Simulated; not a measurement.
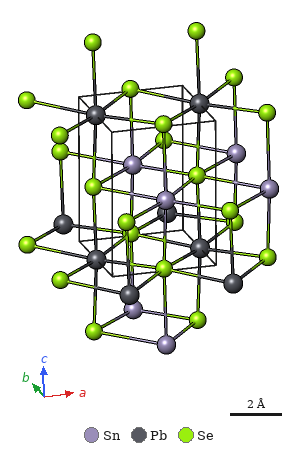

Starting structure of a crystal of SnPbSe2 (a generated structure, set up in Pm). Style: ball-and-stick. Shown: the cell of the calculation, from a free direction.

The calculation used an electronic-structure code, DFT PBE, scalar-relativistic, plane waves, PAW.

Input file:
```yaml
crystal:
  lattice:
    - [4.2857160283, 0.0, 0.010892158]
    - [0.0, 4.260709905, 0.0]
    - [-0.0406025285, 0.0, 6.0584672655]
  atoms:
    - { symbol: Sn, position: [0.5175573399, 0.0, 0.4876034701] }
    - { symbol: Pb, position: [0.0056417178, 0.5, 0.9951266113] }
    - { symbol: Se, position: [0.9786494678, 0.5, 0.5010389121] }
    - { symbol: Se, position: [0.4981514743, 0.0, 0.0162310065] }
basis:
  ecutwfc: 420
kpoints:
  mp_grid: { grid: [8, 8, 6] }
hamiltonian:
  xc: pbe
scf:
  occupations: { method: gaussian, width: 0.01 }
output:
  forces: true
  stress: true
  eigenvalues: true
relax:
  adjacent_minimum: "off"
  f_tol: 0.01
  max_steps: 30
  cell: { stress_tol: 0.1, fix: [volume] }
```

Launched with:
```bash
dft run input.yaml --threads 1 --pin off --max-ram 3072MiB --backend cpu --events-out ev --progress --plain --runs-dir out
```

Q: Predict the outcome.

A: The energy falls by 3.4 meV per cell of the calculation in 3 accepted moves (4 points after the start). Largest force component: 0.059 eV/Å at the start, 0.0058 eV/Å at the end. Pressure: 2.88 GPa at the start and 2.58 GPa at the end. The SCF was repeated once at an unchanged geometry on a basis and grid sized afresh for the cell, which shifted the energy by less than 0.05 meV per cell of the calculation at most. The largest moves relative to the cell, 0.051 Å, are those of Sn1 and Se3. Se3 goes along +a. By element the largest moves are Se 0.051 Å, Sn 0.051 Å, Pb 0.017 Å. The drawn cell changes at constant volume: a 4.286 → 4.273 Å (−0.3 %), b 4.261 → 4.275 Å (+0.3 %), c 6.059 → 6.055 Å (−0.1 %), β 90.2° → 90.1°. Near-neighbour distances that change, for instance: Sn1–Se3 3.143 → 3.073 Å, Sn1–Se3 (another image) 2.907 → 2.973 Å, Sn1–Se4 3.204 → 3.146 Å, Sn1–Se4 (another image) 2.857 → 2.910 Å. Among the angles between lasting bonds that change: Se3–Sn1–Se3 85.3° → 88.1°, Sn1–Se3–Sn1 85.3° → 88.1°, Sn1–Se3–Sn1 174.6° → 177.3°. The space group stays Pm (No. 6).

Final geometry:

```
Sn Pb Se
1.0
     4.27315    0.00000    0.01587
     0.00000    4.27539    0.00000
    -0.03344    0.00000    6.05539
Sn Pb Se
1 1 2
Cartesian
  2.1508 4.2754 2.9867
  -0.0237 2.1377 6.0338
  4.2165 2.1377 3.0453
  2.1358 4.2754 0.0768
```

The end point in the same view:

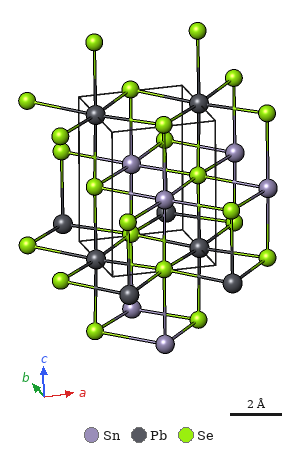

Run time: the PBE fixed-volume relaxation behind this (4 atoms in its input) took 1.8 min on one thread of Intel Xeon 6975P-C (Granite Rapids), with a peak memory of 0.68 GiB. The host was shared, so the time is rough. The program was a development build.
